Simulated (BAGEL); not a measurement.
# C2H6BN− (SMILES [BH2-]/C=N/C): levels of theory compared

We compute a comparison of 4 runs (UHF/3-21G, ROHF/6-31G*, ROHF/cc-pVDZ, UHF/cc-pVDZ) of C2H6BN−. 

The calculation is run with BAGEL 1.2.2.

2 further runs of the same task are left out: 2 set aside as unsound or not needed.

## (1) Starting point

The species is C2H6BN− (10 atoms), meant as a doublet with charge -1. As SMILES, `[BH2-]/C=N/C`. The B1–H5 distance was set to 1.808 Å, away from the relaxed value. At this shape a bond of the SMILES string is far longer than usual.

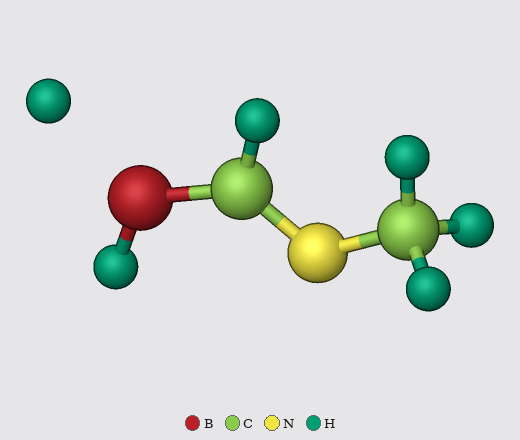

The structure, seen from a chosen angle (boron red, carbon green, nitrogen yellow, hydrogen teal).

## (2) A single-point energy at UHF/3-21G (density fitting with qzvpp-jkfit) (run 1)

Input file job.json:

```json
{ "bagel" : [

{
  "title" : "molecule",
  "basis" : "3-21g",
  "df_basis" : "qzvpp-jkfit",
  "angstrom" : true,
  "geometry" : [
    { "atom" : "B", "xyz" : [      -1.304138,       1.030399,      -0.615049 ] },
    { "atom" : "C", "xyz" : [      -0.326638,       0.085839,      -0.005129 ] },
    { "atom" : "N", "xyz" : [      -0.586488,      -0.876191,       0.880011 ] },
    { "atom" : "C", "xyz" : [       0.500232,      -1.669021,       1.335381 ] },
    { "atom" : "H", "xyz" : [      -0.724540,       2.264310,      -1.802040 ] },
    { "atom" : "H", "xyz" : [      -2.471678,       1.022719,      -0.364109 ] },
    { "atom" : "H", "xyz" : [       0.751112,       0.177759,      -0.311249 ] },
    { "atom" : "H", "xyz" : [       0.323302,      -2.740521,       1.120631 ] },
    { "atom" : "H", "xyz" : [       0.611662,      -1.591901,       2.434311 ] },
    { "atom" : "H", "xyz" : [       1.488392,      -1.405111,       0.888191 ] }
  ]
},

{
  "title" : "uhf",
  "charge" : -1,
  "nopen" : 1
},

{
  "title" : "print",
  "file" : "orbitals.molden",
  "orbitals" : true
}

]}
```

Run with:

```console
$ BAGEL_NUM_THREADS=1 BAGEL job.json > job.out
```

Output:

```text
* using 1 threads per process

  ===============================================================
  ===============================================================

  *** Geometry ***

  { "atom" : "B", "xyz" : [     -2.464464,      1.947172,     -1.162274 ] },
  { "atom" : "C", "xyz" : [     -0.617256,      0.162212,     -0.009692 ] },
  { "atom" : "N", "xyz" : [     -1.108302,     -1.655761,      1.662980 ] },
  { "atom" : "C", "xyz" : [      0.945301,     -3.153993,      2.523504 ] },
  { "atom" : "H", "xyz" : [     -1.369182,      4.278926,     -3.405362 ] },
  { "atom" : "H", "xyz" : [     -4.670794,      1.932659,     -0.688066 ] },
  { "atom" : "H", "xyz" : [      1.419396,      0.335916,     -0.588175 ] },
  { "atom" : "H", "xyz" : [      0.610952,     -5.178834,      2.117686 ] },
  { "atom" : "H", "xyz" : [      1.155874,     -3.008257,      4.600181 ] },
  { "atom" : "H", "xyz" : [      2.812653,     -2.655275,      1.678438 ] },

  Number of auxiliary basis functions:      410

  Since a DF basis is specified, we compute 2- and 3-index integrals:
    o Being stored without compression. Storage requirement is 0.008 GB

  Number of basis functions:       48
  Number of electrons      :       30

    * METHOD: MOLECULE                             0.11

  *** Open-shell HF ***

  === Nuclear Repulsion ===
   100.8982498441

      * DIIS with orbital gradients will be used.

  === UHF iteration (3-21g) ===
      0       -157.19930647          0.04580993           0.04
      1       -157.29903755          0.02368431           0.04
      2       -157.32299753          0.01499293           0.04
      3       -157.33579300          0.00219558           0.04
      4       -157.33842230          0.00137808           0.04
      5       -157.34011694          0.00104395           0.04
[... 17 lines of this table left out ...]
     23       -157.34273430          0.00000001           0.04
     24       -157.34273430          0.00000001           0.04
    * SCF iteration converged.

    * S^2 (UHF) is 0.9173

    * Permanent dipole moment:
           (   -1.566139,     2.230798,    -1.596364) a.u.

    * METHOD: UHF                                  1.09

    * METHOD: PRINT                                0.00

  ===============================================================
```

It took 1.4 s on 1 thread of Arm Neoverse V2, shared host; peak memory 0.082 GiB.

## (3) A single-point energy at ROHF/6-31G(d) (density fitting with qzvpp-jkfit, spherical functions) (run 2)

Input file hf.json:

```json
{ "bagel": [

{
  "title": "molecule",
  "basis": "6-31gs.json",
  "df_basis": "qzvpp-jkfit",
  "angstrom": true,
  "geometry": [
    { "atom": "B", "xyz": [      -1.304138,       1.030399,      -0.615049 ] },
    { "atom": "C", "xyz": [      -0.326638,       0.085839,      -0.005129 ] },
    { "atom": "N", "xyz": [      -0.586488,      -0.876191,       0.880011 ] },
    { "atom": "C", "xyz": [       0.500232,      -1.669021,       1.335381 ] },
    { "atom": "H", "xyz": [      -0.724540,       2.264310,      -1.802040 ] },
    { "atom": "H", "xyz": [      -2.471678,       1.022719,      -0.364109 ] },
    { "atom": "H", "xyz": [       0.751112,       0.177759,      -0.311249 ] },
    { "atom": "H", "xyz": [       0.323302,      -2.740521,       1.120631 ] },
    { "atom": "H", "xyz": [       0.611662,      -1.591901,       2.434311 ] },
    { "atom": "H", "xyz": [       1.488392,      -1.405111,       0.888191 ] }
  ]
},

{
  "title": "rohf",
  "charge": -1,
  "nopen": 1
},

{
  "title": "print",
  "file": "orbitals.molden",
  "orbitals": true
}

]}
```

The basis set 6-31G* is read from a file made from the Basis Set Exchange's data (not shown).

Run with:

```console
$ BAGEL_NUM_THREADS=1 BAGEL hf.json > hf.out
```

Output:

```text
* using 1 threads per process

  ===============================================================
  ===============================================================

  *** Geometry ***

  { "atom" : "B", "xyz" : [     -2.464464,      1.947172,     -1.162274 ] },
  { "atom" : "C", "xyz" : [     -0.617256,      0.162212,     -0.009692 ] },
  { "atom" : "N", "xyz" : [     -1.108302,     -1.655761,      1.662980 ] },
  { "atom" : "C", "xyz" : [      0.945301,     -3.153993,      2.523504 ] },
  { "atom" : "H", "xyz" : [     -1.369182,      4.278926,     -3.405362 ] },
  { "atom" : "H", "xyz" : [     -4.670794,      1.932659,     -0.688066 ] },
  { "atom" : "H", "xyz" : [      1.419396,      0.335916,     -0.588175 ] },
  { "atom" : "H", "xyz" : [      0.610952,     -5.178834,      2.117686 ] },
  { "atom" : "H", "xyz" : [      1.155874,     -3.008257,      4.600181 ] },
  { "atom" : "H", "xyz" : [      2.812653,     -2.655275,      1.678438 ] },

  Number of auxiliary basis functions:      410

  Since a DF basis is specified, we compute 2- and 3-index integrals:
    o Being stored without compression. Storage requirement is 0.015 GB

  Number of basis functions:       68
  Number of electrons      :       30

    * METHOD: MOLECULE                             0.14

  *** Open-shell HF ***

  === Nuclear Repulsion ===
   100.8982498441

      * DIIS with orbital gradients will be used.

  === ROHF iteration (6-31gs.json) ===
      0       -158.00038081          0.04488804           0.06
      1       -158.14538041          0.02798297           0.06
      2       -158.18441458          0.01927877           0.06
      3       -158.21730337          0.00209212           0.06
      4       -158.21793173          0.00084024           0.06
      5       -158.21809497          0.00032874           0.06
      6       -158.21817166          0.00025112           0.06
      7       -158.21822132          0.00020101           0.06
      8       -158.21828972          0.00014772           0.06
      9       -158.21832410          0.00009531           0.06
     10       -158.21833757          0.00002952           0.06
     11       -158.21834506          0.00001468           0.06
     12       -158.21834499          0.00000623           0.06
     13       -158.21834542          0.00000253           0.06
     14       -158.21834544          0.00000119           0.06
     15       -158.21834551          0.00000035           0.06
     16       -158.21834555          0.00000023           0.06
     17       -158.21834555          0.00000013           0.06
     18       -158.21834555          0.00000005           0.06
     19       -158.21834556          0.00000002           0.06
     20       -158.21834556          0.00000001           0.06
    * SCF iteration converged.

    * S^2 (ROHF) is 0.7500

    * Permanent dipole moment:
           (   -1.298421,     1.817260,    -1.295235) a.u.

    * METHOD: ROHF                                 1.42

    * METHOD: PRINT                                0.01

  ===============================================================
```

Wall time 1.7 s (1 thread of Arm Neoverse V2, shared host); peak memory 0.084 GiB.

Run 3 isn't shown in full; the table further down has it.

## (4) A single-point energy at UHF/cc-pVDZ (density fitting with qzvpp-jkfit) (run 4)

Input file hf.json:

```json
{ "bagel": [

{
  "title": "molecule",
  "basis": "cc-pvdz.json",
  "df_basis": "qzvpp-jkfit",
  "angstrom": true,
  "geometry": [
    { "atom": "B", "xyz": [   -1.304138,    1.030399,   -0.615049 ] },
    { "atom": "C", "xyz": [   -0.326638,    0.085839,   -0.005129 ] },
    { "atom": "N", "xyz": [   -0.586488,   -0.876191,    0.880011 ] },
    { "atom": "C", "xyz": [    0.500232,   -1.669021,    1.335381 ] },
    { "atom": "H", "xyz": [   -0.724540,    2.264310,   -1.802040 ] },
    { "atom": "H", "xyz": [   -2.471678,    1.022719,   -0.364109 ] },
    { "atom": "H", "xyz": [    0.751112,    0.177759,   -0.311249 ] },
    { "atom": "H", "xyz": [    0.323302,   -2.740521,    1.120631 ] },
    { "atom": "H", "xyz": [    0.611662,   -1.591901,    2.434311 ] },
    { "atom": "H", "xyz": [    1.488392,   -1.405111,    0.888191 ] }
  ]
},
{ "title": "uhf", "charge": -1, "nopen": 1 },
{ "title": "print", "file": "orbitals.molden", "orbitals": true }

]}
```

The basis set cc-pVDZ is read from a file made from the Basis Set Exchange's data (not shown).

Run with:

```console
$ BAGEL_NUM_THREADS=1 BAGEL hf.json > hf.out
```

Output:

```text
* using 1 threads per process

  ===============================================================
  ===============================================================

  *** Geometry ***

  { "atom" : "B", "xyz" : [     -2.464464,      1.947172,     -1.162274 ] },
  { "atom" : "C", "xyz" : [     -0.617256,      0.162212,     -0.009692 ] },
  { "atom" : "N", "xyz" : [     -1.108302,     -1.655761,      1.662980 ] },
  { "atom" : "C", "xyz" : [      0.945301,     -3.153993,      2.523504 ] },
  { "atom" : "H", "xyz" : [     -1.369182,      4.278926,     -3.405362 ] },
  { "atom" : "H", "xyz" : [     -4.670794,      1.932659,     -0.688066 ] },
  { "atom" : "H", "xyz" : [      1.419396,      0.335916,     -0.588175 ] },
  { "atom" : "H", "xyz" : [      0.610952,     -5.178834,      2.117686 ] },
  { "atom" : "H", "xyz" : [      1.155874,     -3.008257,      4.600181 ] },
  { "atom" : "H", "xyz" : [      2.812653,     -2.655275,      1.678438 ] },

  Number of auxiliary basis functions:      410

  Since a DF basis is specified, we compute 2- and 3-index integrals:
    o Being stored without compression. Storage requirement is 0.024 GB

  Number of basis functions:       86
  Number of electrons      :       30

    * METHOD: MOLECULE                             0.16

  *** Open-shell HF ***

  === Nuclear Repulsion ===
   100.8982498441

      * DIIS with orbital gradients will be used.

  === UHF iteration (cc-pvdz.json) ===
      0       -158.01270415          0.03396153           0.08
      1       -158.18281307          0.02080296           0.08
      2       -158.22467447          0.01225701           0.08
      3       -158.24955087          0.00196853           0.08
      4       -158.25193763          0.00089278           0.08
      5       -158.25325027          0.00061419           0.08
[... 22 lines of this table left out ...]
     28       -158.25569397          0.00000001           0.08
     29       -158.25569397          0.00000001           0.08
    * SCF iteration converged.

    * S^2 (UHF) is 0.8935

    * Permanent dipole moment:
           (   -1.383971,     2.260999,    -1.660551) a.u.

    * METHOD: UHF                                  2.63

    * METHOD: PRINT                                0.01

  ===============================================================
```

Run time: 3 s. Hardware: 1 thread of Arm Neoverse V2, shared host; peak memory 0.1 GiB.

## (5) All runs side by side

```
run                                                                level  energy (Eh)   ⟨S²⟩  wall time
  1                         UHF/3-21G (density fitting with qzvpp-jkfit)  -157.342734  0.917      1.4 s
  2  ROHF/6-31G* (density fitting with qzvpp-jkfit, spherical functions)  -158.218346  0.750      1.7 s
  3                      ROHF/cc-pVDZ (density fitting with qzvpp-jkfit)  -158.241658  0.750      2.2 s
  4                       UHF/cc-pVDZ (density fitting with qzvpp-jkfit)  -158.255694  0.893        3 s
```

## (6) Outcome

| quantity | value |
| --- | --- |
| run 4: total energy | -158.25569 Eh |
| run 4: ⟨S²⟩ | 0.893 |

In words: Spin contamination of the reference: run 1 ⟨S²⟩ = 0.92, run 4 ⟨S²⟩ = 0.89. All runs together took 8.3 s, the longest 3 s.
